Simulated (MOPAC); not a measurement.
# PM6-ORG run of CHF3 (trifluoromethane)

Aim: the vertical ionisation energy of CHF3 (trifluoromethane) at PM6-ORG, from 2 runs. 

The calculation is run with MOPAC 23.2.5.

6 further runs of the same task are left out: 6 set aside as unsound or not needed.

**1. The structure to begin with**

The species is CHF3 (5 atoms), meant as a singlet with charge 0. SMILES: `FC(F)F`. Geometry: optimised at PM6-ORG.

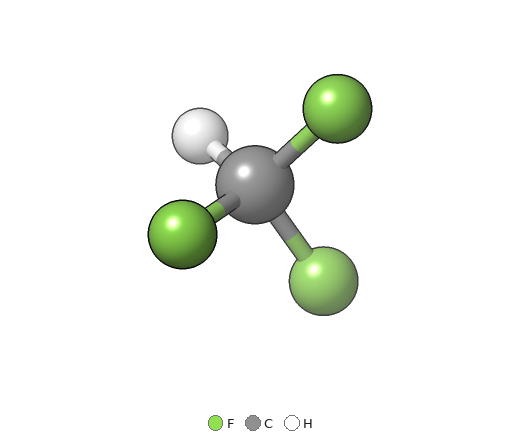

Viewed from a chosen angle; fluorine green, carbon grey, hydrogen white.

**2. The harmonic vibrations at PM6-ORG**

The input, calc.mop:

```
PM6-ORG SINGLET THERMO CHARGE=0 FORCE AUX(PRECISION=9) THREADS=1
CHF3 frequencies

F     -0.666939 1    -0.328555 1     1.064980 1
C      0.031265 1     0.101771 1     0.011391 1
F      1.021220 1    -0.779785 1    -0.148517 1
F     -0.770823 1    -0.062842 1    -1.043255 1
H      0.384989 1     1.125095 1     0.122945 1
```

The run is started by

```sh
mopac calc.mop
```

calc.out:

```text
MOPAC v23.2.5
PM6-ORG CALCULATION RESULTS
[...]
           Empirical Formula: C H F3  =     5 atoms
      MOLECULAR POINT GROUP   :   C3v
[...]
 DIPOLE           X         Y         Z       TOTAL
 POINT-CHG.     0.817    -1.077    -1.586     2.084
 HYBRID        -0.132     0.174     0.256     0.336
 SUM            0.685    -0.903    -1.330     1.748
          GRADIENT NORM =   0.00869
[...]
          ZERO POINT ENERGY      14.699 KCAL/MOL
[...]
 FREQUENCY           370.32         F 3 -- F 4         +17.1% (105.2%)     12.2%
[...]
 FREQUENCY           523.20         F 1 -- C 2         +19.0% (120.3%)      2.1%
[...]
 FREQUENCY          1110.46         C 2 -- H 5         +87.6% ( 92.5%)      0.0%
[...]
 FREQUENCY          1206.64         F 1 -- C 2         +23.1% ( 78.7%)     53.0%
[...]
 FREQUENCY          1365.34         C 2 -- F 4         +30.4% ( 90.7%)     92.8%
[...]
 FREQUENCY          2859.82         C 2 -- H 5         +96.7% (100.0%)    100.0%
[...]
   TEMP. (K)   PARTITION FUNCTION   H.O.F.    ENTHALPY  HEAT CAPACITY ENTROPY
                                   KCAL/MOL   CAL/MOLE    CAL/K/MOL  CAL/K/MOL
 298.00  VIB.     0.1591D+01                   606.3768     5.2430     2.9581
         ROT.     0.1133D+05                   888.2803     2.9808    21.5314
         INT.     0.1803D+05                  1494.6571     8.2238    24.4895
         TRA.     0.5664D+27                  1480.4672     4.9680    38.6532
         TOT.                     -166.246    2975.1243    13.1918    63.1427
 200.00  VIB.     0.1184D+01                   197.2560     3.0871     1.3218
         ROT.     0.6228D+04                   596.1613     2.9808    20.3427
[...]
           FORCE CONSTANT IN CARTESIAN COORDINATES (Millidynes/A)
    ATOM   CHEMICAL       X               Y               Z
   NUMBER   SYMBOL  FORCE CONSTANT  FORCE CONSTANT  FORCE CONSTANT
      1       F        8.154627        0.610591        0.597044
      2       C        9.261070        9.261691        9.263399
      3       F        1.174039        7.591178        0.597044
      4       F        1.174012        1.581010        6.607239
      5       H        1.273680        1.711849        2.917868
[...]
 * JOB ENDED NORMALLY *
[...]
```

It took 0.04 s on 1 thread of Intel Xeon 6975P-C (Granite Rapids), shared host.

**3. The doublet cation: a single-point energy at PM6-ORG**

The input, job.mop:

```
PM6-ORG UHF DISP 1SCF CHARGE=1 THREADS=1 AUX(PRECISION=6)
energy of CHF3

F     -0.666939 +1    -0.328555 +1     1.064980 +1
C      0.031265 +1     0.101771 +1     0.011391 +1
F      1.021220 +1    -0.779785 +1    -0.148517 +1
F     -0.770823 +1    -0.062842 +1    -1.043255 +1
H      0.384989 +1     1.125095 +1     0.122945 +1
```

The run is started by

```sh
mopac job.mop
```

job.out, cut to the lines that bear on the results:

```text
MOPAC v23.2.5
PM6-ORG CALCULATION RESULTS
[...]
           Empirical Formula: C H F3  =     5 atoms
      MOLECULAR POINT GROUP   :   C3v
[...]
     SCF FIELD WAS ACHIEVED
[...]
                              SUM =        156.35585 KCAL/MOL = FINAL HEAT OF FORMATION
          TOTAL ENERGY            =      -1521.58040 EV
          ELECTRONIC ENERGY       =      -3141.67080 EV
          CORE-CORE REPULSION     =       1620.09040 EV
          COSMO AREA              =         79.42 SQUARE ANGSTROMS
          COSMO VOLUME            =         60.89 CUBIC ANGSTROMS
          IONIZATION POTENTIAL    =         21.528084 EV
          ALPHA SOMO LUMO (EV)    =        -21.528 -7.127
          BETA  SOMO LUMO (EV)    =        -21.862-13.796
          NO. OF ALPHA ELECTRONS  =         13
          NO. OF BETA  ELECTRONS  =         12
          MOLECULAR WEIGHT        =         70.0141         POINT GROUP:  C3v
[...]
                             CARTESIAN COORDINATES
   1    F       -0.666939000    -0.328555000     1.064980000
   2    C        0.031265000     0.101771000     0.011391000
   3    F        1.021220000    -0.779785000    -0.148517000
   4    F       -0.770823000    -0.062842000    -1.043255000
   5    H        0.384989000     1.125095000     0.122945000
           Empirical Formula: C H F3  =     5 atoms
      MOLECULAR POINT GROUP   :   C3v
[...]
              NET ATOMIC CHARGES AND DIPOLE CONTRIBUTIONS
  ATOM NO.   TYPE          CHARGE      No. of ELECS.   s-Pop       p-Pop
    1          F           0.053058        6.9469     1.98095     4.96599
    2          C           0.576889        3.4231     1.09831     2.32480
    3          F           0.053060        6.9469     1.98095     4.96599
    4          F           0.053053        6.9469     1.98095     4.96600
    5          H           0.263940        0.7361     0.73606
 DIPOLE           X         Y         Z       TOTAL
 POINT-CHG.     0.959     2.775     0.303     2.951
 HYBRID        -0.075    -0.218    -0.024     0.232
 SUM            0.884     2.556     0.279     2.719
[...]
                    (S**2)  =    0.762045
[...]
 * JOB ENDED NORMALLY *
[...]
```

Run time: 0.02 s. Hardware: 1 thread of Intel Xeon 6975P-C (Granite Rapids), shared host.

**4. Results**

Level: PM6-ORG.

| quantity | value |
| --- | --- |
| run 2, PM6-ORG: heat of formation | -166.2 kcal/mol |
| doublet cation: total energy | -55.91705 Eh |
| doublet cation: HOMO energy (over α and β) | -21.53 eV |
| doublet cation: dispersion energy | -17.84 kJ/mol |
| doublet cation: heat of formation | 156.4 kcal/mol |
| doublet cation: ⟨S²⟩ | 0.762 |
| vertical ionisation energy (to the doublet cation) | 13.989 eV |

In words: Removing an electron at fixed nuclei costs 13.99 eV (323 kcal/mol).
